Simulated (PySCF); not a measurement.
# C4H11FOSi: NMR shielding calculation

- system: C4H11FOSi
- method: GIAO PBE0/pcSseg-1 NMR shielding, non-relativistic, gas phase (PySCF 2.14.0)

The geometry comes from this level: GFN2-xTB, NEB image 0 of 0 to 8. It belongs to a series of runs on one base structure; here: NEB image 0 of 0 to 8. Figures and captions count atoms from 1; the log counts them from 0 in places.

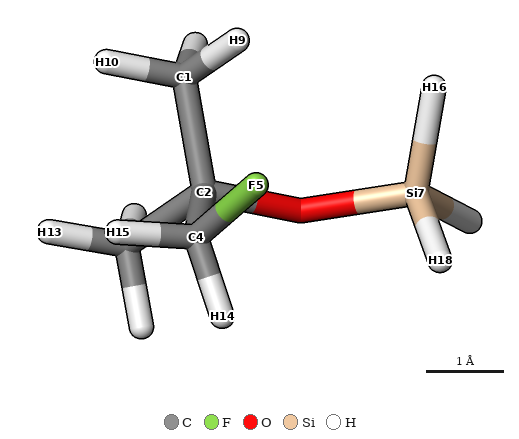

The input geometry (stick view, seen at a tilt; atoms are numbered from 1 in the order of the input). Bond lengths as drawn: C–C 1.53 to 1.54 Å, C–F 1.37 Å, C–H 1.09 Å, C–O 1.40 Å, H–Si 1.46 Å and O–Si 1.62 Å.

The input:
```
{"job": {"kind": "nmr", "xc": "PBE0", "basis": "pcSseg-1", "pop": false}, "charge": 0, "multiplicity": 1}
C     -0.890500     0.948000    -0.939900
C     -0.412900    -0.117500     0.048600
C     -1.484500    -1.196400     0.241200
C     -0.118200     0.524200     1.411900
F      0.731700     1.592900     1.283800
O      0.726800    -0.760200    -0.447300
Si     2.263000    -0.288500    -0.656300
H     -1.031700     0.493700    -1.917000
H     -0.144500     1.733800    -1.023500
H     -1.829400     1.382100    -0.606500
H     -1.135600    -1.942400     0.951200
H     -1.668900    -1.687700    -0.710300
H     -2.411600    -0.761700     0.603900
H      0.374100    -0.196300     2.071300
H     -1.036000     0.901100     1.872300
H      2.371000     0.932500    -1.456400
H      2.735900    -1.474200    -1.356300
H      2.952500    -0.076900     0.617600
```

The first line tells a small driver script what to run in PySCF; the rest is the geometry in Å.

Machine: 1 CPU thread, shared host.

Launched with:
```bash
OMP_NUM_THREADS=1 python <driver script> task.json out
```

The program's output:
```
coarse grid: 14960 points
cycle   1  E = -622.9094047787  dE =  6.743e-01  |g| = 8.056e-01  |ddm| = 3.544e+00
cycle   2  E = -622.7642816871  dE =  1.451e-01  |g| = 1.215e+00  |ddm| = 1.621e+00
cycle   3  E = -623.0236147338  dE = -2.593e-01  |g| = 1.192e-01  |ddm| = 1.127e+00
cycle   4  E = -623.0260806786  dE = -2.466e-03  |g| = 4.500e-02  |ddm| = 1.175e-01
cycle   5  E = -623.0264611463  dE = -3.805e-04  |g| = 1.024e-02  |ddm| = 3.716e-02
cycle   6  E = -623.0264751557  dE = -1.401e-05  |g| = 3.939e-03  |ddm| = 9.567e-03
cycle   7  E = -623.0264779963  dE = -2.841e-06  |g| = 3.309e-04  |ddm| = 2.987e-03
final grid: 138664 points
cycle   8  E = -623.0862402500  dE = -4.549e-05  |g| = 1.098e-02  |ddm| = 3.030e-02
cycle   9  E = -623.0862186703  dE =  2.158e-05  |g| = 1.560e-02  |ddm| = 1.852e-02
cycle  10  E = -623.0862644589  dE = -4.579e-05  |g| = 1.415e-03  |ddm| = 1.103e-02
cycle  11  E = -623.0862648561  dE = -3.972e-07  |g| = 2.472e-04  |ddm| = 1.403e-03
cycle  12  E = -623.0862648673  dE = -1.119e-08  |g| = 1.040e-04  |ddm| = 3.154e-04
cycle  13  E = -623.0862648692  dE = -1.871e-09  |g| = 2.890e-05  |ddm| = 9.755e-05
cycle  14  E = -623.0862648693  dE = -1.394e-10  |g| = 6.196e-06  |ddm| = 2.937e-05
```

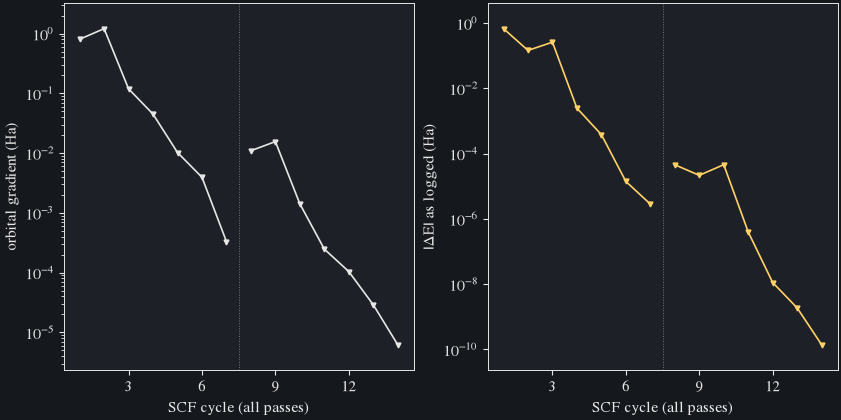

Convergence of the self-consistent field: orbital gradient and size of the energy change against the SCF cycle. The dotted line marks the change from a coarse to the final integration grid. The first 7 cycles use a coarse grid, the final grid takes over at cycle 8, and the field converges after 14 cycles in all.

```
converged SCF energy = -623.0862648693

GIAO shielding tensors (ppm)
atom      isotropic    diamagn.    paramagn.     s11        s22        s33       span
  0 C      163.324     248.875     -85.551    141.757    162.466    185.750     43.994
  1 C      112.484     241.428    -128.945     95.073    100.469    141.910     46.837
  2 C      158.731     248.047     -89.317    137.749    149.653    188.790     51.042
  3 C       93.716     244.887    -151.171     59.137     83.692    138.320     79.183
  4 F      424.021     474.561     -50.540    381.552    421.602    468.909     87.358
  5 O      287.456     399.107    -111.651    216.407    309.646    336.316    119.909
  6 Si     394.019     880.696    -486.677    350.334    365.323    466.398    116.064
  7 H       30.602      31.070      -0.468     27.557     28.333     35.916      8.360
  8 H       29.466      31.504      -2.038     25.554     28.909     33.936      8.382
  9 H       30.879      31.042      -0.163     27.046     28.005     37.587     10.541
 10 H       30.554      30.440       0.113     26.813     28.493     36.356      9.543
 11 H       30.206      30.347      -0.141     27.053     28.130     35.436      8.383
 12 H       31.063      30.602       0.461     27.015     28.607     37.566     10.552
 13 H       26.916      30.815      -3.899     22.981     27.704     30.061      7.080
 14 H       27.228      30.532      -3.305     22.454     28.522     30.707      8.252
 15 H       26.658      30.207      -3.549     23.190     25.241     31.544      8.354
 16 H       26.934      29.868      -2.933     22.748     25.187     32.868     10.121
 17 H       26.709      30.056      -3.347     23.019     25.249     31.860      8.840
```

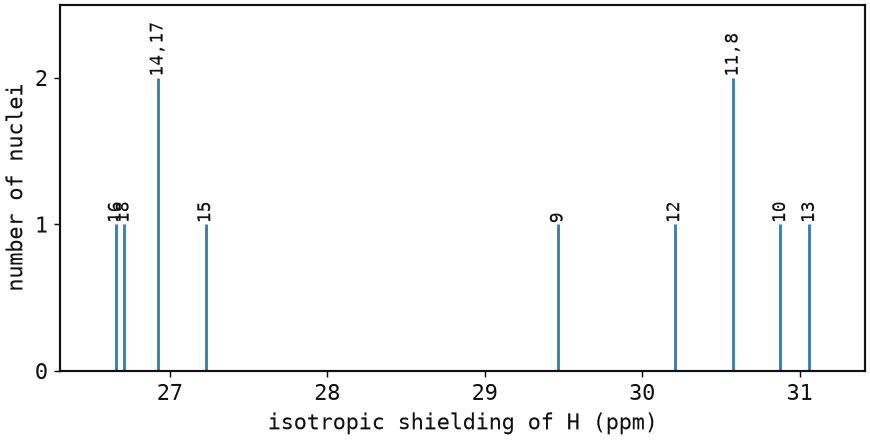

Isotropic shieldings of the hydrogen nuclei in this fixed geometry, labelled by atom number; shielding grows to the right, so chemical shift grows to the left. The least shielded is H16 (26.7 ppm), the most shielded H13 (31.1 ppm).

Summary:

```tsv
quantity	value
outcome	converged
total energy	−623.086265 hartree
HOMO	−8.02 eV
LUMO	0.64 eV
dipole moment	1.75 D
isotropic shielding, C	93.7 to 163.3 ppm
isotropic shielding, F	424.0 ppm
isotropic shielding, O	287.5 ppm
isotropic shielding, Si	394.0 ppm
isotropic shielding, H	26.7 to 31.1 ppm
wall time	75 s
peak memory	0.83 GiB
```

Hardware used: one thread of Intel Xeon at 2.5 GHz. The machine was shared with other jobs.
